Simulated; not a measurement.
# Calculations on Si4C11

## 1. Relaxation

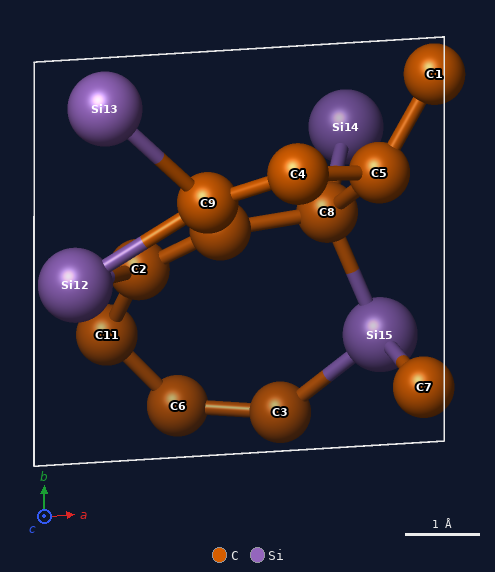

This is the input geometry for a relaxation of an amorphous cell of composition Si4C11 (coarse preliminary run). The picture is a ball-and-stick view of the cell of the calculation, seen along the c axis.

Case: the last frame of the dynamics.

Level of theory: DFT PBE, scalar-relativistic, plane waves, PAW.

The input:
```yaml
crystal:
  lattice:
    - [5.568485, 0.167797, 0.071149]
    - [0.167797, 5.474915, -0.094329]
    - [0.071149, -0.094329, 5.583751]
  atoms:
    - { symbol: C, position: [0.9759169082, 0.9094933203, 0.6895038811] }
    - { symbol: C, position: [0.2557281782, 0.4710911747, 0.3818039699] }
    - { symbol: C, position: [0.6001663891, 0.0962233211, 0.1513989768] }
    - { symbol: C, position: [0.6433673495, 0.6830394496, 0.8422559082] }
    - { symbol: C, position: [0.8414563254, 0.6740539986, 0.6532347464] }
    - { symbol: C, position: [0.3499557848, 0.1278984067, 0.1028312483] }
    - { symbol: C, position: [0.9496357617, 0.1363959125, 0.6023257223] }
    - { symbol: C, position: [0.7144748983, 0.584627155, 0.4049899446] }
    - { symbol: C, position: [0.4233848452, 0.6254926817, 0.7460300702] }
    - { symbol: C, position: [0.4537591596, 0.5570268736, 0.4876134584] }
    - { symbol: C, position: [0.1773564375, 0.3140575073, 0.1949723707] }
    - { symbol: Si, position: [0.1005956549, 0.4416845052, 0.6797883998] }
    - { symbol: Si, position: [0.172745737, 0.8732524717, 0.964103422] }
    - { symbol: Si, position: [0.7601972868, 0.7925470989, 0.1390474577] }
    - { symbol: Si, position: [0.8434866024, 0.2731202999, 0.2943537075] }
  symmetry: { detect: false }
basis:
  ecutwfc: 420
kpoints:
  mp_grid: { grid: [3, 3, 3], shift: [0.0, 0.0, 0.0] }
hamiltonian:
  xc: pbe
scf:
  occupations: { method: gaussian, width: 0.1 }
  lower_state_search: "off"
output:
  forces: true
  stress: true
  eigenvalues: true
relax:
  adjacent_minimum: "off"
  f_tol: 0.04
  max_steps: 70
  cell: { stress_tol: 0.3 }
```

Launched with:
```bash
dft run input.yaml --threads 2 --pin off --max-ram 5120MiB --backend cpu --events-out ev --progress --plain --runs-dir out
```

Question: What does the optimiser find from here?

Answer: The energy falls by 0.914 eV per cell of the calculation in 6 accepted moves (8 points after the start). Largest force component left free by the constraints: 1.6 eV/Å at the start, 0.029 eV/Å at the end. The pressure goes from −3.98 to −0.12 GPa. The line search rejected the trial step at point 4 of the run, counted from 0. The SCF was repeated once at an unchanged geometry on a basis and grid sized afresh for the cell, which shifted the energy by 4.0 meV per cell of the calculation at most. Si12 moves most relative to the cell: 0.14 Å along [−1 −3 3]. By element the largest moves are Si 0.14 Å, C 0.11 Å. The drawn cell changes as follows: a 5.571 → 5.347 Å (−4.0 %), b 5.478 → 5.624 Å (+2.7 %), c 5.585 → 5.510 Å (−1.3 %), α 91.9° → 92.4°, β 88.6° → 88.8°, γ 86.5° → 87.3°; the volume changes by −2.7 %. Near-neighbour distances that change, for instance: C9–Si13 2.202 → 1.992 Å, Si13–Si14 2.544 → 2.423 Å, C5–Si12 1.878 → 1.983 Å, C5–C8 1.646 → 1.557 Å. Among the angles between lasting bonds that change: C4–C5–Si12 118.1° → 105.8°, C5–Si12–C9 109.5° → 98.1°, C4–C9–Si12 161.0° → 151.2°. Cost: 2 min on 2 threads of Intel(R) Xeon(R) Processor @ 2.50GHz (Skylake/Cascade Lake) (shared host), peak memory 0.47 GiB.

Final geometry:

```
C Si
1.0
     5.34516    0.13258    0.06053
     0.12249    5.62127   -0.11603
     0.05999   -0.12052    5.50884
C Si
11 4
Direct
  0.96731 0.92495 0.68719
  0.25424 0.45430 0.39074
  0.60724 0.09080 0.15407
  0.65082 0.67442 0.84521
  0.84319 0.68620 0.64506
  0.35259 0.11051 0.09988
  0.93566 0.14364 0.60023
  0.71807 0.60271 0.40569
  0.41654 0.64078 0.75322
  0.45026 0.57491 0.48293
  0.17930 0.30045 0.18763
  0.09538 0.42487 0.69771
  0.17923 0.86111 0.94699
  0.77697 0.79288 0.13584
  0.83542 0.27747 0.30188
```

The end point in the same view:

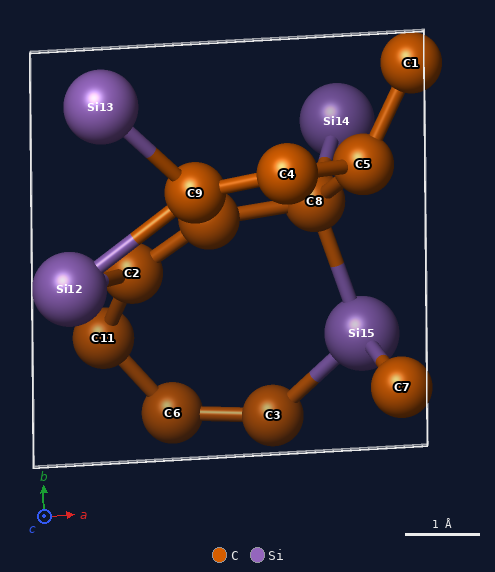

Limits of the set-up: the periodic images lie only 5.5 Å apart, so the values are limited by the cell's size.

## 2. Dynamics

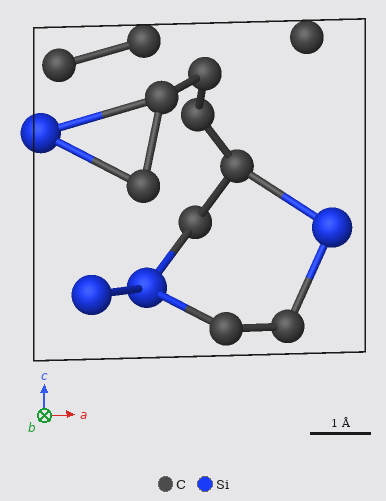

Starting frame of a dynamics run of an amorphous cell of composition Si$_{4}$C$_{11}$ (15 atoms in the cell). It starts from the last geometry of an earlier run, with fresh velocities. Style: ball-and-stick. Shown: the simulation cell, along the b axis. Bonds to atoms that aren't drawn are left out.

The calculation used DFT PBE, scalar-relativistic, plane waves, PAW.

Input file:
```yaml
crystal:
  lattice:
    - [5.568485, 0.167797, 0.071149]
    - [0.167797, 5.474915, -0.094329]
    - [0.071149, -0.094329, 5.583751]
  atoms:
    - { symbol: C, position: [0.0722915815, 0.8972588964, 0.8813381443] }
    - { symbol: C, position: [0.3816163458, 0.1138401543, 0.7762751707] }
    - { symbol: C, position: [0.6089585788, 0.6543377968, 0.5641748069] }
    - { symbol: C, position: [0.761730138, 0.5244405295, 0.0789325987] }
    - { symbol: C, position: [0.8196017272, 0.8056842936, 0.945440503] }
    - { symbol: C, position: [0.4832606307, 0.894245566, 0.3987991908] }
    - { symbol: C, position: [0.3283135451, 0.9322645284, 0.9474610189] }
    - { symbol: C, position: [0.4905353825, 0.5323912488, 0.7217676107] }
    - { symbol: C, position: [0.5761314906, 0.3783626045, 0.0765852885] }
    - { symbol: C, position: [0.5120402004, 0.3324549188, 0.8444136099] }
    - { symbol: C, position: [0.3268474509, 0.0513308299, 0.5117652756] }
    - { symbol: Si, position: [0.0172557652, 0.2037885422, 0.679245333] }
    - { symbol: Si, position: [0.337123352, 0.6309967876, 0.2062666288] }
    - { symbol: Si, position: [0.8956963211, 0.5418438193, 0.372115771] }
    - { symbol: Si, position: [0.1707681255, 0.2596269936, 0.1891996157] }
  symmetry: { detect: false }
basis:
  ecutwfc: 420
  xc_grid: 1
kpoints:
  mp_grid: { grid: [1, 1, 1], shift: [0.25, 0.25, 0.25] }
hamiltonian:
  xc: pbe
scf:
  occupations: { method: fermi_dirac, width: 0.2482 }
  lower_state_search: "off"
  convergence: { dr2_threshold: 1.0e-05 }
output:
  forces: true
  stress: true
md:
  timestep: 2.0
  n_steps: 240
  ensemble: nvt_langevin
  friction: 0.005
  temperature: 2880.0
  initial_velocities: maxwell_boltzmann
  seed: 67531
```

Run as
```bash
dft run input.yaml --threads 2 --pin off --max-ram 5120MiB --backend cpu --events-out ev --progress --plain --runs-dir out
```

Question: Predict how the run goes.

Answer: The mean temperature in the second half is 2704 K (standard deviation 591 K). The temperature is still falling (3375 K in the second quarter, 2460 K in the last), so the run isn't equilibrated. The potential energy still changes at the end, so equilibrium isn't shown. The potential energy in the second half lies on average 339 meV per atom below the first frame. The mean pressure there is 3.2 GPa. In the second half of the run the atoms are, in the root-mean-square, this far from where they began (common drift taken out): Si 1.64 Å, C 1.18 Å. Against the typical shortest distance between atoms in the first frame, about 1.4 Å these are large excursions, but over 480 fs one can't yet tell strong vibration from the start of diffusion. 7 of the 15 free atoms end more than three quarters of that spacing from the start. Bond changes: 3 C–Si contacts open and close in turn; 3 Si–Si bonds break between 36 fs and 312 fs; 8 C–Si bonds break between 46 fs and 394 fs; 10 C–Si bonds form between 60 fs and 404 fs; 2 Si–Si contacts open and close in turn.

Along the run (each row but the first and the last is the mean over the interval that it begins):

| time (fs) | potential energy (meV/atom) | T (K) | p (GPa) |
| --- | --- | --- | --- |
| 0.0 | 0.0 | 2688 | 3.6 |
| 60.0 | -118.8 | 3188 | 3.9 |
| 120.0 | -190.5 | 3615 | 14.2 |
| 180.0 | -168.6 | 3135 | 7.1 |
| 240.0 | -246.1 | 3324 | 5.8 |
| 300.0 | -272.1 | 2579 | 1.8 |
| 360.0 | -398.2 | 2548 | 5.6 |
| 420.0 | -436.5 | 2372 | -0.2 |
| 480.0 | -492.1 | 2530 | -1.1 |

The paths of the atoms:

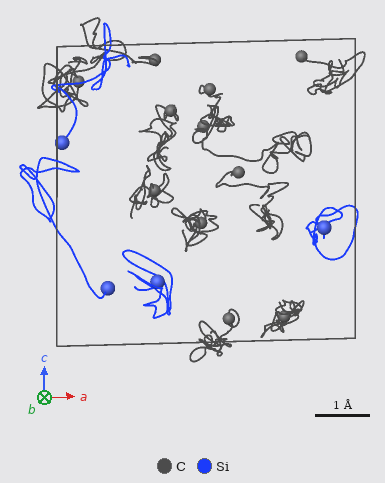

Limits of the set-up: the periodic images lie only 5.5 Å apart, so the values are limited by the cell's size.

## 3. Dynamics

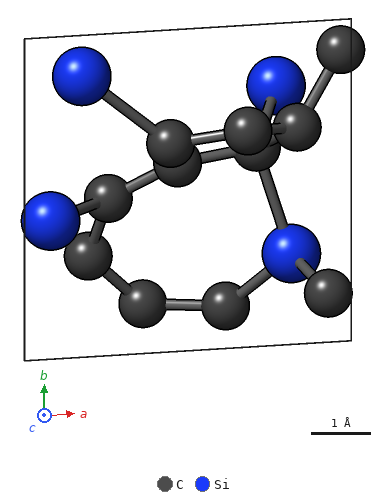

Starting frame of a dynamics run of an amorphous cell of composition Si4C11 (15 atoms in the cell). It starts from the last geometry of an earlier run, with fresh velocities. A ball-and-stick model of the simulation cell, seen along the c axis. Bonds to atoms that aren't drawn are left out.

Level of theory: DFT PBE, scalar-relativistic, plane waves, PAW.

The input:
```yaml
crystal:
  lattice:
    - [5.568485, 0.167797, 0.071149]
    - [0.167797, 5.474915, -0.094329]
    - [0.071149, -0.094329, 5.583751]
  atoms:
    - { symbol: C, position: [0.9674552655, 0.9062056399, 0.6965146305] }
    - { symbol: C, position: [0.2564000702, 0.488616822, 0.4421156038] }
    - { symbol: C, position: [0.6152941119, 0.1322345313, 0.1335608164] }
    - { symbol: C, position: [0.6837696472, 0.6712060529, 0.8659011748] }
    - { symbol: C, position: [0.8342842773, 0.6737337804, 0.6793443185] }
    - { symbol: C, position: [0.3620414249, 0.1547535124, 0.1076269981] }
    - { symbol: C, position: [0.9293328504, 0.1521044017, 0.6261705122] }
    - { symbol: C, position: [0.7094085793, 0.6193612619, 0.4444050676] }
    - { symbol: C, position: [0.447037858, 0.6472254145, 0.7955861929] }
    - { symbol: C, position: [0.4682537378, 0.5855780068, 0.5196879687] }
    - { symbol: C, position: [0.1948748591, 0.3133285215, 0.2624223353] }
    - { symbol: Si, position: [0.0797287529, 0.4294298825, 0.7167006377] }
    - { symbol: Si, position: [0.1752892067, 0.8727721984, 0.9669483202] }
    - { symbol: Si, position: [0.7695424951, 0.8067610156, 0.1581191929] }
    - { symbol: Si, position: [0.8164217087, 0.2824907104, 0.3149327487] }
  symmetry: { detect: false }
basis:
  ecutwfc: 420
  xc_grid: 1
kpoints:
  mp_grid: { grid: [1, 1, 1], shift: [0.25, 0.25, 0.25] }
hamiltonian:
  xc: pbe
scf:
  occupations: { method: fermi_dirac, width: 0.05 }
  lower_state_search: "off"
  convergence: { dr2_threshold: 1.0e-05 }
output:
  forces: true
  stress: true
md:
  timestep: 2.0
  n_steps: 100
  ensemble: nvt_langevin
  friction: 0.015
  temperature: 300.0
  initial_velocities: maxwell_boltzmann
  seed: 67535
```

Launched with:
```bash
dft run input.yaml --threads 2 --pin off --max-ram 5120MiB --backend cpu --events-out ev --progress --plain --runs-dir out
```

### Predict how the run goes.

Over the second half the temperature averages 382 K (spread ±77 K). The potential energy in the second half lies on average 105 meV per atom below the first frame. The first frame is far from relaxed (forces up to 8.2 eV/Å), so much of the motion is the structure settling. The mean pressure there is −3.4 GPa. Root-mean-square distances from the starting positions over the second half, with the common drift of all atoms taken out: C 0.20 Å, Si 0.15 Å. That is small against the typical shortest distance between atoms in the first frame, about 1.4 Å: the atoms vibrate about their sites and the arrangement holds.

Along the run (each row but the first and the last is the mean over the interval that it begins):

```json
{"time (fs)": "0.0", "potential energy (meV/atom)": "0.0", "T (K)": "280", "p (GPa)": "-1.6"}
{"time (fs)": "32.0", "potential energy (meV/atom)": "-90.0", "T (K)": "492", "p (GPa)": "-4.1"}
{"time (fs)": "64.0", "potential energy (meV/atom)": "-99.7", "T (K)": "392", "p (GPa)": "-2.6"}
{"time (fs)": "96.0", "potential energy (meV/atom)": "-104.1", "T (K)": "412", "p (GPa)": "-2.4"}
{"time (fs)": "128.0", "potential energy (meV/atom)": "-104.5", "T (K)": "379", "p (GPa)": "-3.1"}
{"time (fs)": "160.0", "potential energy (meV/atom)": "-104.4", "T (K)": "383", "p (GPa)": "-4.4"}
{"time (fs)": "192.0", "potential energy (meV/atom)": "-105.9", "T (K)": "288", "p (GPa)": "-4.0"}
```

The paths of the atoms, magnified 2 times:

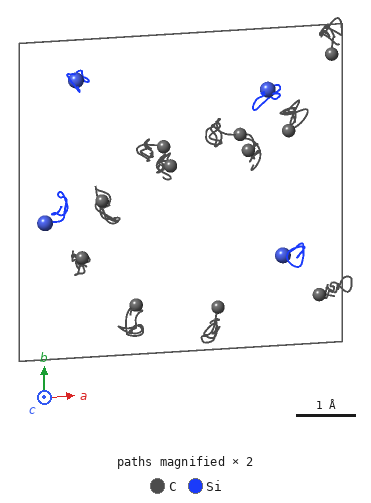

Limits of the set-up: the periodic images lie only 5.5 Å apart, so the values are limited by the cell's size.
